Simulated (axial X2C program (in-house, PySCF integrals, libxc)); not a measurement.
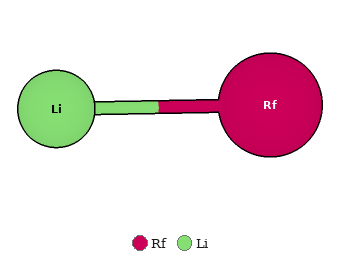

Fig. 1: The molecule at the reference distance of 3.114 Å.

## Relativistic diatomic calculation, with input and output: RfLi

System: RfLi, single determinant with Ω = 3/2.
Method: PBE0, two-component X2C with atomic mean-field Coulomb and Gaunt terms, Rf dyall-cv3z, Li dyall-cv3z (cores contracted) (axial X2C program (in-house, PySCF integrals, libxc)).

### Input
```
{"zs": [104, 3], "q": 0, "bas": ["dyall-cv3z", "dyall-cv3z"], "levels": ["PBE0", "HF", "BHandHLYP"], "cc": true, "r0": 2.9, "thr": -1.0, "nmax": 90, "npts": 10, "nst": 2, "ntry": 6}
```

The line is the task of a batch: nuclear charges, charge, bases, the levels to run, a first guess of the distance and further settings. This report covers PBE0 with spin-orbit coupling. The log is that of the reference distance 3.114 Å, started from orbitals converged before.

The run was one of a batch that the task file lists, launched with:
```bash
python <driver script> task.json out
```

### Log
```
two-component X2C + atomic mean field  PBE0
basis functions 263  fitting functions 1149  grid points 5087
iter        total energy     max residual
   1     -38647.114145004     9.02e-06
   2     -38647.114145005     3.64e-06
converged
one-electron -52259.68334213  Coulomb 14227.53646137  exact exchange -152.13839458  xc functional -468.29949973  nuclear repulsion 53.01968202  atomic mean-field constant -47.54905195
```

### The points of the curve

```csv
R (Å),E (hartree),"dipole (D; origin at the first atom, positive when the second is positive)",highest filled (eV),lowest empty (eV)
2.834,−38647.112410,1.69,−3.61,−1.54
2.927,−38647.113207,1.47,−3.47,−1.64
3.021,−38647.113948,1.30,−3.47,−1.65
3.114,−38647.114145,1.12,−3.48,−1.64
3.223,−38647.113845,0.89,−3.48,−1.66
```

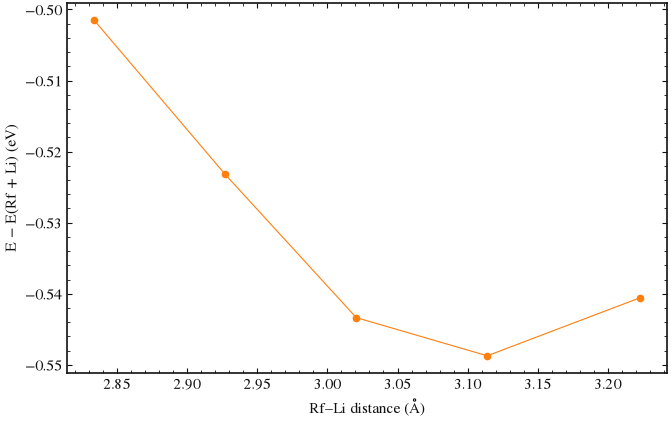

Fig. 2: Energy at 5 bond lengths, for one set of occupations held fixed; the line joins the points. The lowest point is at 3.11 Å; the points are too few or too rough near it for spectroscopic constants. The lowest point lies 0.55 eV below Rf + Li.

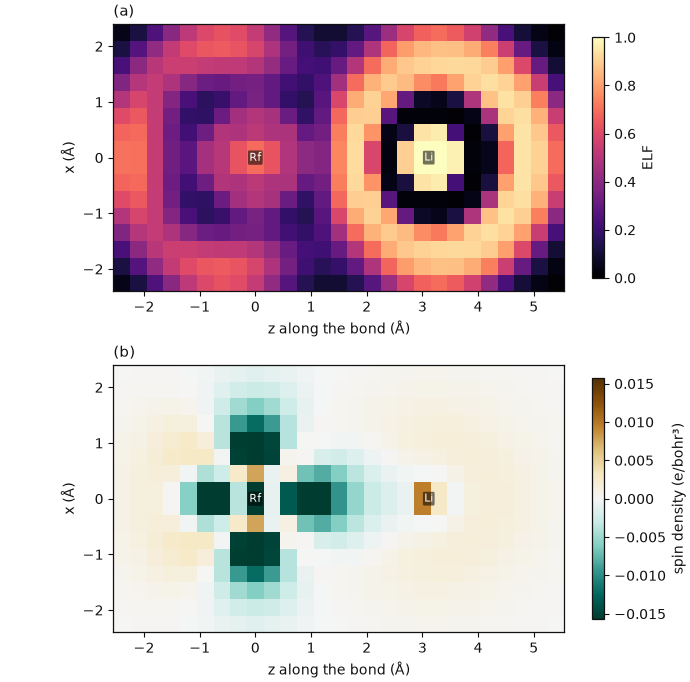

Fig. 3: (a) electron localisation function; (b) spin density, in a plane that holds the axis, at 3.11 Å, on points 0.3 Å apart (one half computed, the other mirrored); the structure near the nuclei is finer than these points.

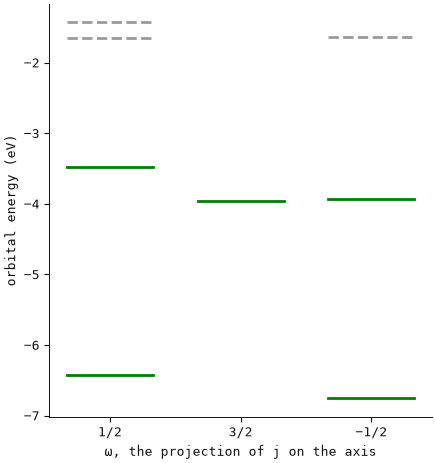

Fig. 4: Orbital energies near the frontier at 3.11 Å, filled (solid) and empty (dashed). The highest filled spinor (1/2; 49 % Rf p, 36 % Li s) lies at −3.48 eV, the lowest empty one (1/2; 40 % Rf p, 32 % Li p) at −1.64 eV.

### Results in brief

- outcome: converged
- hardware: 1 thread of Arm Neoverse V1, 24 GiB of memory available, shared host
- wall time: 30 s
- peak memory: 0.54 GiB

### Notes

To bear in mind: 5 of the 10 points asked for were kept.
